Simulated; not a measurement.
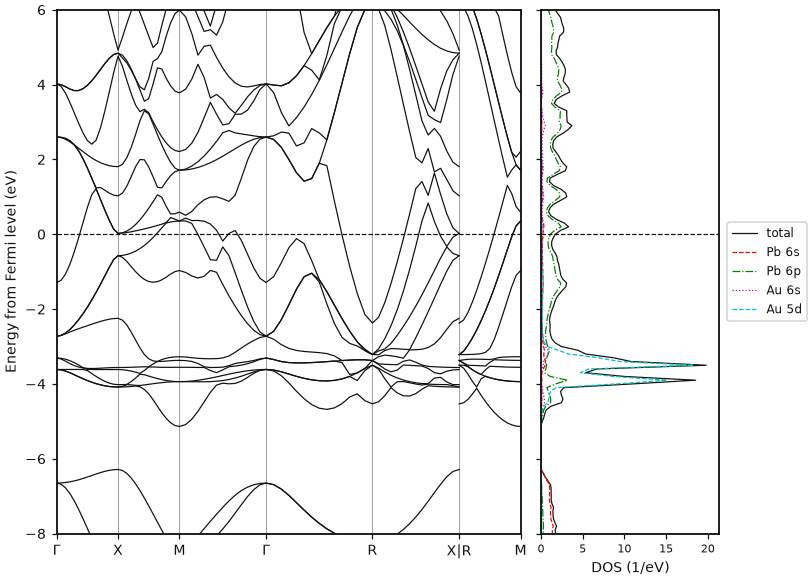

What does this figure show?

Band structure and density of states of Pb3Au, space group Pm-3m, 4 atoms in the cell. Computed with an electronic-structure code: DFT PBE, scalar-relativistic, plane waves, PAW, no spin polarisation, 10×10×10 k mesh, 420 eV cutoff, Gaussian smearing of 0.1 eV. Energies are counted from the Fermi level. The partial curves are projected on Löwdin-orthogonalised atomic shells.

A metal: 3 bands cross the Fermi level along this path. Bands cross the Fermi level on every line of the path. At Γ the nearest levels lie 1.29 eV below and 2.60 eV above the Fermi level. The density of states at the Fermi level isn't well fixed here: it changes fast, and within 0.3 eV it runs from 1.3 to 3.3 per eV and cell.

The structure is an invented one, so it need not be a known or stable phase. Spin-orbit coupling is left out, which matters for Pb and Au.

The PBE single point behind this (4 atoms in its input) took 50 s on one thread of Arm Neoverse V2, with a peak memory of 0.53 GiB. The host was shared, and the program was a development build.
